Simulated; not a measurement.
# BiSb (model cell, started as layered BN type): a soft mode frozen in

Aim: this structure of BiSb (model cell, started as layered BN type) is to be tested for unstable modes, and one is followed downhill.

Method: DFT PBEsol, scalar-relativistic, plane waves, PAW.

The structure was built from a prototype and need not be the compound's stable phase.

## (1) Starting point

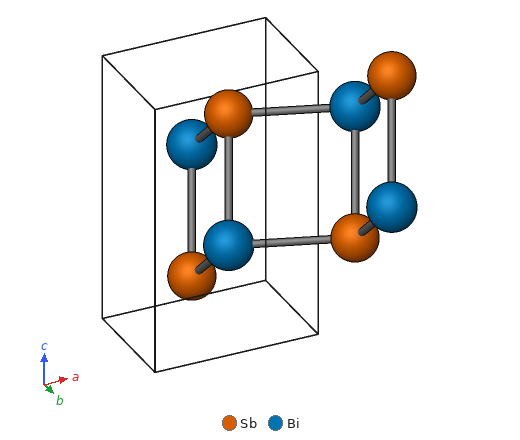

The cell as given, from a free direction (antimony orange, bismuth blue). 2×1×1 cells are drawn.

## (2) Response at finite wavevector

The cell comes from relaxations at this level that are not shown. The mesh has a single point along some directions, so zone-edge points there are not solved. Linear response on a 2×2×1 q mesh gives force constants as far as a supercell of that size would.

Input file input.yaml:

```yaml
crystal:
  lattice:
    - [5.3016348868, -3.0982e-06, 0.0]
    - [-2.6508147603, 4.5913520427, 0.0]
    - [0.0, 0.0, 6.3896325225]
  atoms:
    - { symbol: Sb, position: [0.3333333333, 0.6666666667, 0.25] }
    - { symbol: Sb, position: [0.6666666667, 0.3333333333, 0.75] }
    - { symbol: Bi, position: [0.6666666667, 0.3333333333, 0.25] }
    - { symbol: Bi, position: [0.3333333333, 0.6666666667, 0.75] }
kpoints:
  mp_grid: { grid: [12, 12, 6] }
hamiltonian:
  xc: pbesol
scf:
  occupations: { method: methfessel_paxton, width: 0.2 }
output:
  eigenvalues: true
phonons:
  method: dfpt
  qmesh: [2, 2, 1]
  temperatures: { t_max: 1000, t_step: 50 }
  qpath:
    path:
      - [[0.0, 0.0, 0.0], [0.5, 0.0, 0.0], [0.33333333, 0.33333333, 0.0], [0.0, 0.0, 0.0], [0.0, 0.0, 0.5], [0.5, 0.0, 0.5], [0.33333333, 0.33333333, 0.5], [0.0, 0.0, 0.5]]
      - [[0.5, 0.0, 0.5], [0.5, 0.0, 0.0]]
      - [[0.33333333, 0.33333333, 0.5], [0.33333333, 0.33333333, 0.0]]
    npoints: 10
```

Started as:

```sh
> dft run input.yaml --threads 4 --pin off --max-ram 7168MiB --backend cpu --events-out ev --progress --plain --runs-dir out
```

Numbers of over 12 decimals in the logs are rounded to 6 here.

The log of the run:

```text
Engine: dft, aarch64-unknown-linux-gnu
Pseudopotentials: kind: paw
Pseudopotential: Sb, paw, valence charge 15, recommended cutoff 420 eV (normal), Sb.paw
Pseudopotential: Bi, paw, valence charge 15, recommended cutoff 420 eV (normal), Bi.paw
Functional definition: PBEsol
  exchange = pbesol_x
  correlation = pbesol_c
Crystal: 4 atoms, lattice volume = 155.534 Å³
Basis set: ecut = 420 eV, 3039 PW (Γ), exchange–correlation on 72×72×96 points (8 copies of the dense FFT grid, shifted against one another)
Bands: 36, of which v1, the nominal top of the filled ones, is band 30 counted from 1 (29 counted from 0)
Symmetry: 24 space group operations
k-points: 76 of 864
Non-local potential: Sb, projectors of the file, l = 0: 2, l = 1: 2, l = 2: 2, l = 3: 2
Non-local potential: Bi, projectors of the file, l = 0: 2, l = 1: 2, l = 2: 2, l = 3: 2
PAW form: soft (Blöchl's): semilocal exchange-correlation on the pseudo side does not see the compensation charge
PAW frozen core: Sb, regenerated for the run's functional, and the local potential with it (the file was generated under x = pbe(κ = 0.804, μ = 0.219515), c = pbe(β = 0.066725))
PAW frozen core: Bi, regenerated for the run's functional, and the local potential with it (the file was generated under x = pbe(κ = 0.804, μ = 0.219515), c = pbe(β = 0.066725))
PAW one-centre angular grid: Sb, 590 points (default); XC on 64 Gauss nodes
PAW one-centre angular grid: Bi, 590 points (default); XC on 64 Gauss nodes
Initial density: superposition of atomic densities (neutral atoms: chi_scale 0, normalization atom), corrected by the library's trained network
Initial wavefunctions: pseudopotential atomic-orbital guess
Functional: x = pbesol(κ = 0.804, μ = 0.123457), c = pbesol(β = 0.046)
SCF iter   1: F=—  HF=-37299.461095 eV  |F-HF|=—  |Δ(HF+E_count)|=         —  Δρ=2.06e-3  dr2=5.56e-3  ethr=1.77e-3  ⟨swp⟩=6.6  Hψ=11332  notcnv=0
preconditioner: auto → LDOS  [metal: Δε(μ)=0.013 eV  Ē_g=7.782 eV  σ=0.200 eV  W_gap=0.05  n_scr=22 (ndim 8)  ℏωp=13.3 eV  f_vac=0.129  D(μ)=2.30/eV (n_scr^D=8)  β→1.0]
SCF iter   2: F=—  HF=-37299.459088 eV  |F-HF|=—  |Δ(HF+E_count)|=   2.01e-3  S|Δr|=    0.00e0  Δρ=6.21e-4  dr2=7.06e-4  ethr=9.27e-6  ⟨swp⟩=2.0  Hψ=5659  notcnv=0
SCF iter   3: F=—  HF=-37299.458856 eV  |F-HF|=—  |Δ(HF+E_count)|=   2.32e-4  S|Δr|=    0.00e0  Δρ=2.63e-4  dr2=9.33e-5  ethr=1.18e-6  ⟨swp⟩=2.0  Hψ=4995  notcnv=0
SCF iter   4: F=—  HF=-37299.458842 eV  |F-HF|=—  |Δ(HF+E_count)|=   1.34e-5  S|Δr|=    0.00e0  Δρ=5.57e-5  dr2=1.30e-5  ethr=1.56e-7  ⟨swp⟩=2.0  Hψ=4998  notcnv=0
SCF iter   5: F=—  HF=-37299.458838 eV  |F-HF|=—  |Δ(HF+E_count)|=   3.92e-6  S|Δr|=    0.00e0  Δρ=1.72e-5  dr2=9.99e-7  ethr=2.17e-8  ⟨swp⟩=2.0  Hψ=3159  notcnv=0
SCF iter   6: F=—  HF=-37299.458835 eV  |F-HF|=—  |Δ(HF+E_count)|=   3.43e-6  S|Δr|=    0.00e0  Δρ=1.55e-6  dr2=8.95e-9  ethr=1.66e-9  ⟨swp⟩=3.0  Hψ=5463  notcnv=0
SCF iter   7: F=—  HF=-37299.458835 eV  |F-HF|=—  |Δ(HF+E_count)|=   3.97e-9  S|Δr|=    0.00e0  Δρ=4.27e-7  dr2=3.10e-10  ethr=1.49e-11  ⟨swp⟩=2.0  Hψ=4264  notcnv=0
SCF iter   8: F=—  HF=-37299.458835 eV  |F-HF|=—  |Δ(HF+E_count)|=  3.20e-10  S|Δr|=    0.00e0  Δρ=1.54e-7  dr2=3.61e-11  ethr=1.00e-12  ⟨swp⟩=2.0  Hψ=4265  notcnv=0
SCF iter   9: F=-37299.458835 eV  HF=-37299.458835 eV  |F-HF|=3.64e-11  |Δ(HF+E_count)|=  2.18e-11  S|Δr|=    0.00e0  Δρ=2.52e-8  dr2=1.40e-12  ethr=1.00e-12  ⟨swp⟩=8.9  Hψ=14313  notcnv=0
SCF 1 converged in 9 iterations: F = -37299.458835 eV  dr2 = 1.40e-12
  greatest PAW one-centre occupation: 0.996 electrons in one spin orbital (limit 2), on the Sb atom at site 1 (counted from 0), in its partial waves of l = 2
phonons: the bands overlap, so this run is a metal and interpolates without the dipole-dipole term. If the crystal is really an insulator or semiconductor, its LO-TO splitting is missing
NSCF: frozen V_eff on 76 k-points
WARN: eigensolver did not converge in 8 slots of this pass, the one above among them; of largest residual over every band (k=44): 1 band(s) unlocked (lowest unlocked band 35, counted from 0; max residual 1.66e-4 eV among the unlocked bands, 1.66e-4 eV over every band); of lowest unlocked band (k=2): band 35
NSCF: frozen V_eff on 296 k-points
DFPT response loops at q = (0, 0, 0) (fractional): preconditioner auto → Kerker (q_TF=auto, 2.328 Å⁻¹) (partly filled bands, converged f_vac=0.137); β = 1.00, the filter's whole step (`scf.mixing.beta` (0.50) is not read by the response loops under this deck's `scf.mixing.preconditioner`; to damp them name `kerker` or `kerker_dos`, under which they read `scf.mixing.beta`, and type it under 1.00, their step now; both keys bind the ground state too); Broyden in place of MSR1
NSCF: frozen V_eff on 592 k-points
DFPT response loops at q = (0, -0.5, 0) (fractional): mixed as the last ones told, above
SCF converged after 9 iterations
Stability not checked: this state was not tested for a lower state beside it, because cold or Methfessel-Paxton smearing, or corrected tetrahedra, fill the levels in a way that the test cannot read (fill_not_monotonic; see scf.lower_state_search)
Free energy (F): -37299.458835 eV
Harris-Foulkes:  -37299.458835 eV  (|F-HF|=3.64e-11)
Internal energy: -37299.455222 eV  (E = F + TS)
E sigma→0 (E₀):  -37299.457931 eV
Entropy (-TS):   -0.003613 eV (-0.903 meV/atom)
Fermi energy:    7.699587 eV
Step filling:    the computed levels leave a gap of 0.0049 eV = 0.0 smearing widths at the electron count; against every level under it full and every level over it empty, smearing changes F+E_penalty+E_count by -3.038 meV and its σ→0 estimate by -2.134 meV
--- Per-component energies (eV) ---
  E_band       = -690.019845
  E_kinetic    = 1019.505718
  E_local      = -7338.215158  (includes V_loc(G=0)·N_el)
  E_nonlocal   = 1851.537621
  E_hartree    = 2909.625497
  E_xc         = -574.874531
  E_vxc        = -480.549218  (∫ρ·V_xc dr)
  E_paw        = -30017.502070  (= ΣΔE_a)
  E_vpaw       = -1561.548819  (= ΣTr[D̂ρ^β])
  E_aug_tail   = -0.000922  (compensation charges beyond the density's cutoff)
  E_ewald      = -5150.374595
  E_core_change = 0.843218  (= ΣΔE_core)
  E_smearing   = -0.003613  (= −TS)
  E_closure    = 0.000000  (closes the sum)
  Σ components = -37299.458835   (vs F -37299.458835, Δ=0.00e0)
--- Band table (eV; the first three rows and the last of 76) ---
  k-point 0: bands = [... 26 lower, 4.1820, 5.9701, 5.9897, 5.9897, 7.7519, 7.7519, 9.9024, 9.9024, ... 2 higher]
  k-point 1: bands = [... 26 lower, 4.2722, 5.8165, 5.8165, 6.4919, 7.8470, 7.8470, 9.6551, 9.6551, ... 2 higher]
  k-point 2: bands = [... 26 lower, 4.5332, 5.4029, 5.4029, 7.6058, 7.9599, 8.1266, 8.1266, 9.1210, ... 2 higher]
  k-point 75: bands = [... 26 lower, 7.1643, 7.1643, 7.3168, 7.3168, 7.7480, 7.7480, 8.2271, 8.2271, ... 2 higher]
--- Phonons (Γ-DFPT): 4 representative perturbations + reference (Σ response iterations 12) ---
  ASR residual: 2.394e-5 → 0.000e0 eV/Å²; symmetrization residual: 6.868e-5 eV/Å²
  ASR residual per site (eV/Å²): 2.39e-5 2.39e-5 1.96e-5 1.96e-5
  Γ frequencies (cm⁻¹): -81.10 -15.40 -15.40 0.00 0.00 0.00 40.17 93.31 98.70 98.70 117.55 117.55
--- Phonons (arbitrary-q DFPT): 2 irreducible q on the 2×2×1 mesh ---
  q = [0.0000, 0.0000, 0.0000] (star 1, of the zone-centre solve; hermiticity 4.06e-5, symmetrization 2.09e-6): -81.10 -15.40 -15.40 -0.00 -0.00 0.00 40.17 93.31 98.70 98.70 117.55 117.55
  q = [0.0000, -0.5000, 0.0000] (star 3, 6 solved perturbations in 1528 linear systems a pass and spin channel, the states on 296 of 864 k-point pairs; hermiticity 8.63e-5, symmetrization 1.79e-5): -9.39 23.53 25.48 36.18 48.86 68.16 72.71 73.31 75.61 97.46 105.74 107.25
  sum rule: each row above includes the acoustic sum rule's correction from the zone centre's row sums; it moved no ω² by more than (0.23 cm⁻¹)²
  mesh force constants: q→R imaginary residual 1.15e-17; ASR residual 2.394e-5 → 0.000e0 eV/Å²; symmetrization residual 4.441e-15 eV/Å²
  interpolated dispersion: 93 rows × 12 modes
  density of states and harmonic sums: on the 14×14×10 q-mesh, interpolated from the force constants of a 2×2×1 supercell (no non-analytic term)
  largest difference from the sums on the solved wave vectors: F 4.58e-1 eV, S 5.81e-4 and C_V 1.24e-4 eV/K
  zero-point energy: 0.044470 eV/cell   skipped modes (ω ≤ 0): 158, of them read as no rigid motion or as one in doubt: 155 (8.112e-1 modes/cell left out, lowest -81.10 cm⁻¹)   left out of the sums: 6.77e-2 of the cell's modes: C_V's classical limit lies that fraction below 3 k_B per atom; for a crystal, a wire or a layer, F and S can be off by more, and a phonons.interpolated_qmesh denser along its periods is the remedy for the sampling
```

The job ended after 6.1 min (4 threads of Arm Neoverse V2, shared host; peak memory 4.1 GiB; 24 min of CPU time).

This step gave:

```yaml
volume_per_atom: 38.88 Å³
gap_on_the_k_mesh: 0 eV
sum_rule_residual_before_enforcement: 2.39e-5 eV/Å²
point_group: 6/mmm
highest_optical_mode_at_the_zone_centre_no_lo_to_term: 117.5 cm⁻¹
lowest_optical_zone_centre_mode: -81.1 cm⁻¹
lowest_mode_on_the_q_mesh_acoustic_modes_at_gamma_apart: -81.1 cm⁻¹
highest_frequency_at_a_solved_wavevector_no_lo_to_term_at_gamma: 117.5 cm⁻¹
```

Frequencies (cm⁻¹) solved at each irreducible wavevector; negative means imaginary. Frequencies by wavevector, by row:

```tsv
q in reciprocal lattice units	star	mode 1	mode 2	mode 3	mode 4	mode 10	mode 11	mode 12
0 0 0	1	-81.1	-15.4	-15.4	0	98.7	117.5	117.5
0 -0.5 0	3	-9.4	23.5	25.5	36.2	97.5	105.7	107.2
```

Symmetry leaves 2 wavevectors to solve. The lowest mode among them, the acoustic zeros apart, lies at Γ and is imaginary, 81.1i cm⁻¹, so the energy falls along it.

## (3) The mode frozen in, largest atomic shift 0 Å

The mode followed lies at Γ with frequency 15.4i cm⁻¹ and is 2-fold degenerate, one of the unstable modes though not the softest. At small amplitude the distorted cell has space group no. 63 by a symmetry search on the positions. The undistorted cell that holds it gives the zero of energy on the same k mesh.

input.yaml, the sections that differ from step 2:

```yaml
output:
  forces: true
  stress: true
  eigenvalues: true
# crystal, kpoints, hamiltonian, scf: as in step 2
# phonons: removed
```

The log of the run:

```text
[...]
Crystal: 4 atoms, lattice volume = 155.534 Å³
Basis set: ecut = 420 eV, 3039 PW (Γ), exchange–correlation on 72×72×90 points (8 copies of the dense FFT grid, shifted against one another)
Bands: 36, of which v1, the nominal top of the filled ones, is band 30 counted from 1 (29 counted from 0)
Symmetry: 24 space group operations
[...]
k-points: 76 of 864
[...]
k-point 0: bands = [... 26 lower, 4.1820, 5.9701, 5.9897, 5.9897, 7.7518, 7.7518, 9.9024, 9.9024, ... 2 higher]
  k-point 1: bands = [... 26 lower, 4.2722, 5.8165, 5.8165, 6.4918, 7.8469, 7.8469, 9.6551, 9.6551, ... 2 higher]
  k-point 2: bands = [... 26 lower, 4.5332, 5.4029, 5.4029, 7.6057, 7.9599, 8.1266, 8.1266, 9.1210, ... 2 higher]
  k-point 75: bands = [... 26 lower, 7.1642, 7.1642, 7.3168, 7.3168, 7.7480, 7.7480, 8.2271, 8.2271, ... 2 higher]
[key lines of the parts left out:]
SCF converged after 6 iterations
Free energy (F): -37299.458835 eV
Fermi energy:    7.699542 eV
P = ⅓ Tr σ = -0.0007 GPa (-0.007 kbar)
```

Elapsed: 5.3 s, on 4 threads; peak memory 0.64 GiB.

This step gave:

| Item | Value |
| --- | --- |
| pressure | -6.78e-4 GPa |
| energy from the undistorted cell | 0 meV/atom |

The run ends at a pressure of 0.00 GPa.

## (4) The mode frozen in, largest atomic shift 0.22 Å

The atoms are moved along the unstable eigenvector, the largest shift by 0.22 Å, with the cell fixed.

input.yaml, the sections that differ from step 3:

```yaml
crystal:
  lattice:
    - [5.3016348868, -3.0982e-06, 0.0]
    - [-2.6508147603, 4.5913520427, 0.0]
    - [0.0, 0.0, 6.3896325225]
  atoms:
    - { symbol: Sb, position: [0.3093752408, 0.6187504816, 0.25] }
    - { symbol: Sb, position: [0.6906247592, 0.3812495184, 0.75] }
    - { symbol: Bi, position: [0.6439089802, 0.2878179605, 0.25] }
    - { symbol: Bi, position: [0.3560910198, 0.7121820395, 0.75] }
# kpoints, hamiltonian, scf, output: as in step 3
```

The log of the run:

```text
[...]
Crystal: 4 atoms, lattice volume = 155.534 Å³
Basis set: ecut = 420 eV, 3039 PW (Γ), exchange–correlation on 72×72×90 points (8 copies of the dense FFT grid, shifted against one another)
Bands: 36, of which v1, the nominal top of the filled ones, is band 30 counted from 1 (29 counted from 0)
Symmetry: 8 space group operations
[...]
k-points: 172 of 864
[...]
k-point 0: bands = [... 26 lower, 4.3348, 5.8850, 5.9028, 6.1593, 7.8320, 7.8855, 9.5875, 9.9048, ... 2 higher]
  k-point 1: bands = [... 26 lower, 4.3517, 5.7231, 5.7470, 6.6893, 7.9131, 7.9493, 9.2640, 9.6618, ... 2 higher]
  k-point 2: bands = [... 26 lower, 4.5407, 5.3283, 5.3652, 7.5654, 8.0639, 8.1694, 8.1727, 9.0774, ... 2 higher]
  k-point 171: bands = [... 26 lower, 6.4615, 6.4615, 7.1104, 7.1104, 7.9610, 7.9610, 8.6272, 8.6272, ... 2 higher]
[key lines of the parts left out:]
SCF converged after 6 iterations
Free energy (F): -37299.462880 eV
Fermi energy:    7.730465 eV
P = ⅓ Tr σ = -0.2096 GPa (-2.096 kbar)
```

It took 11 s on 4 threads; peak memory 0.91 GiB.

Numbers from this step:

```yaml
pressure: -0.2096 GPa
energy_from_the_undistorted_cell: -1.486 meV/atom
```

The energy, extrapolated to zero smearing, is -1.49 meV/atom against the undistorted cell.

The run ends at a pressure of -0.21 GPa, with forces up to 0.011 eV/Å.

## (5) Energy along the mode, all amplitudes (two of the runs are shown above)

An imaginary frequency means negative curvature, so the energy should fall and then rise again as anharmonic terms take over.

This step gave:

- depth at the lowest point sampled: 1.486 meV/atom
- largest atomic shift at that point: 0.22 Å

Energy from the parent against largest shift of an atom, one sign:

```tsv
largest shift of an atom, one sign (Å)	energy from the parent (meV/atom)
0.000	0
0.040	-0.127
0.080	-0.472
0.140	-1.15
0.220	-1.49
0.320	1.98
0.450	18.9
```

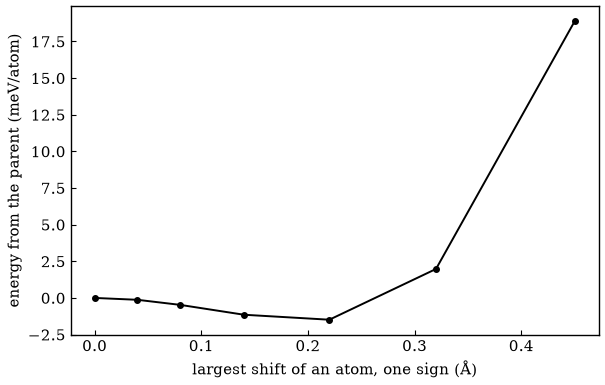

Energy from the parent, plotted against largest shift of an atom, one sign.

Displacement at unit largest shift by atom:

```tsv
atom	x (Å)	y (Å)	z (Å)	size
Sb1	0.00	-1.00	0.00	1.00
Sb2	0.00	1.00	0.00	1.00
Bi3	0.00	-0.95	0.00	0.95
Bi4	0.00	0.95	0.00	0.95
```

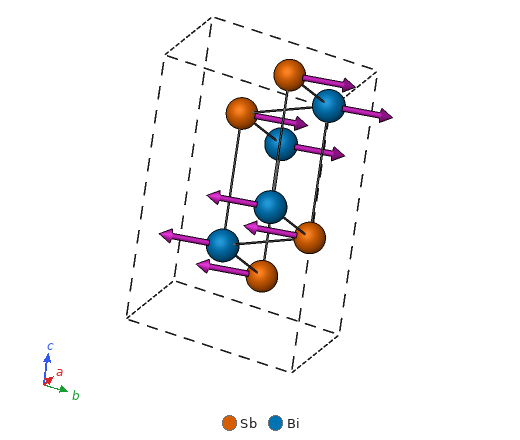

Displacement at unit largest shift as arrows, the longest 1 Å. 2×1×1 cells are drawn.

The lowest of the steps tried is at 0.22 Å, 1.49 meV/atom below the parent; the bottom of the well need not coincide with a step.

(Part 1 of 2 ends here.)

[Logs are printed without paths, hosts, clocks, repeated set-up lines and the standing remarks that a program may print on its own settings, such as how far it seeks lower states.]

[Hosts, paths, dates, database ids (printed as entryN), source tags and the programs' standing remarks are cut or masked in the printed files.]
